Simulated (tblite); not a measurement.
## Geometry relaxation of C5H11NOSi2 (part 1 of 2)

- system: C5H11NOSi2
- method: GFN2-xTB geometry optimisation, gas phase (tblite 0.8.0)

It belongs to a series of runs on one base structure; here: constitutional isomer.

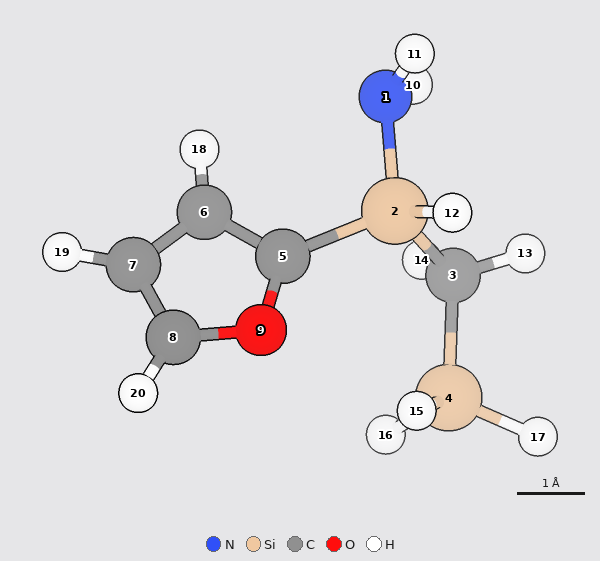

The structure as given in the input (ball-and-stick view, seen at a tilt; atoms are numbered from 1 in the order of the input). Bond lengths as drawn: C–C 1.38 to 1.40 Å, C–H 1.08 to 1.13 Å, C–O 1.32 Å, C–Si 1.85 Å, H–N 1.03 to 1.05 Å, H–Si 1.45 to 1.50 Å and N–Si 1.78 Å.

**Summary**

```csv
quantity,value
outcome,converged
total energy,−727.9374 eV
hardware,"1 CPU thread, shared host"
wall time,1.2 s
peak memory,0.18 GiB
```

**Input file**
```
{"job": {"kind": "relax", "xc": "GFN2-xTB", "basis": "xTB"}, "charge": 0, "multiplicity": 1}
N     -0.553000     2.593100    -0.275500
Si    -0.650600     0.868700    -0.721800
C     -2.038400     0.056800     0.183600
Si    -2.024800    -1.786800    -0.017300
C      0.974100     0.050000    -0.405500
C      1.978000     0.644700     0.351000
C      3.058900    -0.240500     0.363300
C      2.641800    -1.320000    -0.389700
O      1.416700    -1.113500    -0.829600
H     -1.278400     2.861000     0.441900
H     -0.639000     3.217700    -1.092300
H     -0.988500     0.824300    -2.154100
H     -3.043900     0.467200    -0.144400
H     -1.962800     0.320600     1.263500
H     -1.085200    -2.106500    -1.079200
H     -1.601800    -2.337200     1.310800
H     -3.380400    -2.260500    -0.330300
H      1.926900     1.610500     0.841900
H      4.015700    -0.120400     0.867100
H      3.229800    -2.218400    -0.596200
```

The first line tells a small driver script what to run in tblite; the rest is the geometry in Å.

Launched with:
```bash
OMP_NUM_THREADS=1 python <driver script> task.json out
```

**What the program printed**
```
step      E/eV     max force
  0    -727.34441    2.307
  1    -727.60626    0.725
  2    -727.64015    0.383
  3    -727.65949    0.408
  4    -727.68256    0.575
  5    -727.71013    0.500
  6    -727.72864    0.305
  7    -727.73991    0.257
  8    -727.74902    0.348
  9    -727.75857    0.356
 10    -727.76936    0.269
 11    -727.77854    0.223
 12    -727.78487    0.210
 13    -727.78938    0.201
 14    -727.79345    0.174
 15    -727.79714    0.135
 16    -727.80013    0.132
 17    -727.80260    0.145
 18    -727.80499    0.131
 19    -727.80736    0.129
 20    -727.80944    0.101
 21    -727.81099    0.096
 22    -727.81219    0.094
 23    -727.81344    0.095
 24    -727.81502    0.104
 25    -727.81689    0.102
 26    -727.81888    0.102
 27    -727.82089    0.096
 28    -727.82310    0.106
 29    -727.82567    0.117
 30    -727.82828    0.120
 31    -727.83077    0.108
 32    -727.83300    0.202
 33    -727.83550    0.147
 34    -727.83807    0.164
 35    -727.84140    0.152
 36    -727.84383    0.151
 37    -727.84739    0.186
 38    -727.85129    0.195
 39    -727.85528    0.265
 40    -727.86062    0.280
 41    -727.86549    0.172
 42    -727.87028    0.157
 43    -727.87594    0.386
 44    -727.87828    0.168
 45    -727.88140    0.106
 46    -727.88417    0.181
 47    -727.88596    0.130
 48    -727.88825    0.113
 49    -727.88945    0.071
 50    -727.89034    0.098
 51    -727.89102    0.061
 52    -727.89161    0.088
 53    -727.89245    0.086
 54    -727.89328    0.113
 55    -727.89442    0.073
 56    -727.89538    0.087
 57    -727.89630    0.077
 58    -727.89718    0.075
 59    -727.89855    0.076
 60    -727.90018    0.079
 61    -727.90150    0.084
 62    -727.90267    0.085
 63    -727.90393    0.089
 64    -727.90517    0.089
 65    -727.90662    0.074
 66    -727.90801    0.080
 67    -727.90935    0.104
 68    -727.91071    0.100
 69    -727.91151    0.105
 70    -727.91225    0.155
 71    -727.91287    0.065
 72    -727.91358    0.067
 73    -727.91429    0.073
 74    -727.91505    0.056
 75    -727.91556    0.043
 76    -727.91596    0.055
 77    -727.91633    0.072
 78    -727.91679    0.073
 79    -727.91736    0.060
 80    -727.91814    0.072
 81    -727.91914    0.079
 82    -727.92025    0.090
 83    -727.92122    0.073
 84    -727.92206    0.064
 85    -727.92304    0.066
 86    -727.92434    0.089
 87    -727.92588    0.090
 88    -727.92716    0.073
 89    -727.92792    0.058
 90    -727.92857    0.073
 91    -727.92923    0.068
 92    -727.93038    0.075
 93    -727.93101    0.125
 94    -727.93189    0.115
 95    -727.93255    0.113
 96    -727.93324    0.068
 97    -727.93377    0.047
 98    -727.93422    0.045
 99    -727.93452    0.041
100    -727.93486    0.048
101    -727.93530    0.056
102    -727.93578    0.053
103    -727.93610    0.036
104    -727.93625    0.025
105    -727.93636    0.027
106    -727.93650    0.034
107    -727.93667    0.033
108    -727.93682    0.029
109    -727.93690    0.028
110    -727.93697    0.025
111    -727.93703    0.020
112    -727.93710    0.021
113    -727.93716    0.020
114    -727.93723    0.017
115    -727.93728    0.015
116    -727.93732    0.013
117    -727.93735    0.011
118    -727.93737    0.013
119    -727.93739    0.011
120    -727.93740    0.008
```

**Trajectory as extended XYZ (Å, eV, eV/Å), 11 of the 121 frames kept, from step=0 to step=120**
```
20
Properties=species:S:1:pos:R:3:forces:R:3 step=0 energy=-727.34441
N    -0.5530    2.5931   -0.2755   -1.1230  -0.2450   0.1480
Si   -0.6506    0.8687   -0.7218   -0.0030   1.6350  -0.9080
C    -2.0384    0.0568    0.1836   -1.7750   0.9610   1.1170
Si   -2.0248   -1.7868   -0.0173   -0.0730  -1.0290   0.5920
C     0.9741    0.0500   -0.4055    0.9410   1.6980   1.2230
C     1.9780    0.6447    0.3510   -0.2780   0.4680   0.1560
C     3.0589   -0.2405    0.3633    0.3330  -0.4580  -0.0090
C     2.6418   -1.3200   -0.3897    1.5700   0.2150   0.8110
O     1.4167   -1.1135   -0.8296   -0.6230  -1.5990  -1.0910
H    -1.2784    2.8610    0.4419    1.1340  -0.2280  -1.1650
H    -0.6390    3.2177   -1.0923    0.0860  -0.4180   0.8990
H    -0.9885    0.8243   -2.1541    0.1030  -0.0800  -0.1240
H    -3.0439    0.4672   -0.1444    1.1370  -0.3020   0.2970
H    -1.9628    0.3206    1.2635   -0.1350  -0.1750  -0.6130
H    -1.0852   -2.1065   -1.0792   -0.0030  -0.2930  -0.0920
H    -1.6018   -2.3372    1.3108   -0.0960   0.0030  -0.5220
H    -3.3804   -2.2605   -0.3303    0.1070  -0.0610  -0.0070
H     1.9269    1.6105    0.8419   -0.0560  -0.4000  -0.2630
H     4.0157   -0.1204    0.8671   -0.4850  -0.0780  -0.2950
H     3.2298   -2.2184   -0.5962   -0.7610   0.3860  -0.1550
20
Properties=species:S:1:pos:R:3:forces:R:3 step=12 energy=-727.78487
N    -0.6355    2.5643   -0.3415    0.0560  -0.0250   0.0340
Si   -0.6764    0.9055   -0.8004   -0.0260  -0.1720   0.0030
C    -2.0601    0.0616    0.2040    0.0130  -0.0840  -0.0260
Si   -2.0494   -1.8376    0.0278    0.0070   0.0080  -0.0760
C     1.0057    0.1829   -0.3673   -0.0410   0.1210   0.0030
C     2.0204    0.7098    0.3878   -0.0250   0.0340   0.0190
C     3.0690   -0.2354    0.3855    0.0130  -0.0150   0.0020
C     2.6202   -1.2754   -0.3694   -0.0110  -0.0080  -0.0610
O     1.3857   -1.0333   -0.8304   -0.0990   0.0920   0.0430
H    -1.2075    2.8563    0.4309   -0.0280   0.1890  -0.0880
H    -0.5094    3.2865   -1.0274   -0.0220   0.0570   0.1090
H    -0.9262    0.7678   -2.2437    0.0200  -0.0100   0.0300
H    -3.0175    0.4699   -0.1251    0.0450  -0.0870  -0.0270
H    -1.9767    0.3365    1.2578    0.0690  -0.0490  -0.0730
H    -1.1543   -2.2563   -1.0521   -0.0170  -0.0030   0.0020
H    -1.5894   -2.4609    1.2726   -0.0410   0.0270   0.0180
H    -3.3890   -2.3344   -0.3151   -0.0020   0.0390   0.0900
H     1.9968    1.6624    0.8814    0.0380  -0.0790  -0.0460
H     4.0220   -0.1523    0.8676   -0.0050  -0.0170   0.0170
H     3.0663   -2.2072   -0.6559    0.0550  -0.0190   0.0280
20
Properties=species:S:1:pos:R:3:forces:R:3 step=24 energy=-727.81502
N    -0.6415    2.5908   -0.3231   -0.0200  -0.0450   0.0080
Si   -0.6789    0.9308   -0.8021    0.0240   0.0120   0.0350
C    -2.0328    0.0201    0.1716   -0.0320  -0.0030   0.0320
Si   -2.0451   -1.8755    0.0158    0.0050  -0.0360   0.0400
C     1.0087    0.2432   -0.3575    0.0410  -0.0810   0.0090
C     2.0378    0.7343    0.3978    0.0640   0.0100   0.0120
C     3.0633   -0.2368    0.3875    0.0090  -0.0390  -0.0260
C     2.5891   -1.2599   -0.3749   -0.0610  -0.0080  -0.0190
O     1.3555   -0.9813   -0.8227   -0.0020  -0.0600  -0.0690
H    -1.2654    2.9367    0.3863   -0.0390  -0.0120  -0.0960
H    -0.4303    3.3069   -0.9952    0.0160   0.0180   0.0310
H    -0.8993    0.7555   -2.2461   -0.0070   0.0540   0.0060
H    -3.0033    0.4017   -0.1411   -0.0180   0.0430  -0.0370
H    -1.9401    0.2809    1.2248    0.0140   0.0170   0.0450
H    -1.1828   -2.3269   -1.0734   -0.0170  -0.0280  -0.0090
H    -1.6075   -2.4736    1.2833    0.0300   0.0090  -0.0390
H    -3.4190   -2.3296   -0.2403    0.0200   0.0020  -0.0070
H     2.0508    1.6809    0.8926    0.0080   0.0840   0.0440
H     4.0184   -0.1868    0.8707   -0.0150   0.0160   0.0080
H     3.0173   -2.2009   -0.6667   -0.0190   0.0470   0.0340
20
Properties=species:S:1:pos:R:3:forces:R:3 step=36 energy=-727.84383
N    -0.6724    2.6116   -0.2633   -0.0190   0.0420  -0.0540
Si   -0.6701    0.9580   -0.7776    0.0630  -0.0590  -0.0100
C    -2.0111    0.0014    0.1726   -0.0300   0.0640  -0.0150
Si   -2.0338   -1.8980    0.0187    0.0080   0.0490  -0.0350
C     1.0245    0.2735   -0.3548    0.0200   0.0430   0.0480
C     2.0682    0.7442    0.3978    0.0160   0.0150  -0.0260
C     3.0704   -0.2525    0.3811   -0.0340   0.0060   0.0140
C     2.5672   -1.2611   -0.3817    0.0000  -0.0440   0.0730
O     1.3384   -0.9600   -0.8241    0.0450   0.0850   0.0130
H    -1.5017    2.9882    0.1679    0.0120  -0.0360  -0.0430
H    -0.2847    3.2970   -0.8951    0.0140  -0.0570   0.1390
H    -0.8945    0.8410   -2.2311   -0.0020  -0.0690   0.0160
H    -2.9726    0.3915   -0.1585   -0.0700  -0.0240  -0.0200
H    -1.9438    0.2578    1.2304    0.0420   0.0030  -0.0020
H    -1.2551   -2.4189   -1.1035    0.0130   0.0760  -0.0220
H    -1.5207   -2.4811    1.2600    0.0210  -0.0180   0.0300
H    -3.4256   -2.3295   -0.1706    0.0040  -0.0080   0.0340
H     2.1150    1.6919    0.8976   -0.0490  -0.0470  -0.0410
H     4.0232   -0.2295    0.8743   -0.0500   0.0120  -0.0550
H     2.9739   -2.2150   -0.6528   -0.0030  -0.0330  -0.0450
20
Properties=species:S:1:pos:R:3:forces:R:3 step=48 energy=-727.88825
N    -0.7505    2.5725   -0.2264    0.0710   0.0210  -0.0470
Si   -0.6736    0.9392   -0.7886   -0.0100   0.0580  -0.0020
C    -2.0304    0.0206    0.1725    0.0390   0.0490  -0.0200
Si   -2.0126   -1.8743    0.0225   -0.0180   0.0450  -0.0040
C     1.0282    0.2882   -0.3515   -0.0280  -0.0140   0.0010
C     2.0810    0.7483    0.3908   -0.0010   0.0200  -0.0050
C     3.0684   -0.2616    0.3785    0.0010  -0.0170  -0.0180
C     2.5501   -1.2703   -0.3724   -0.0520  -0.0290  -0.0100
O     1.3267   -0.9504   -0.8137   -0.0450  -0.0110  -0.0320
H    -1.6657    2.9764   -0.1047    0.0520   0.0260  -0.0200
H    -0.1182    3.2633   -0.6028   -0.0550  -0.0850   0.0500
H    -0.8825    0.7610   -2.2401    0.0240  -0.0070   0.0200
H    -2.9964    0.4002   -0.1623    0.0190  -0.0320   0.0120
H    -1.9403    0.3068    1.2205   -0.0560  -0.0590   0.0150
H    -1.2829   -2.3147   -1.1656   -0.0230  -0.0060  -0.0090
H    -1.4060   -2.4681    1.2155    0.0400   0.0010   0.0140
H    -3.4005   -2.3430   -0.0732   -0.0040  -0.0340   0.0030
H     2.1395    1.6952    0.8833   -0.0170   0.0640   0.0300
H     4.0260   -0.2477    0.8559    0.0310   0.0300   0.0250
H     2.9349   -2.2311   -0.6510    0.0310  -0.0200  -0.0040
```

Hardware used: one thread of Arm Neoverse V1. The machine was shared with other jobs.
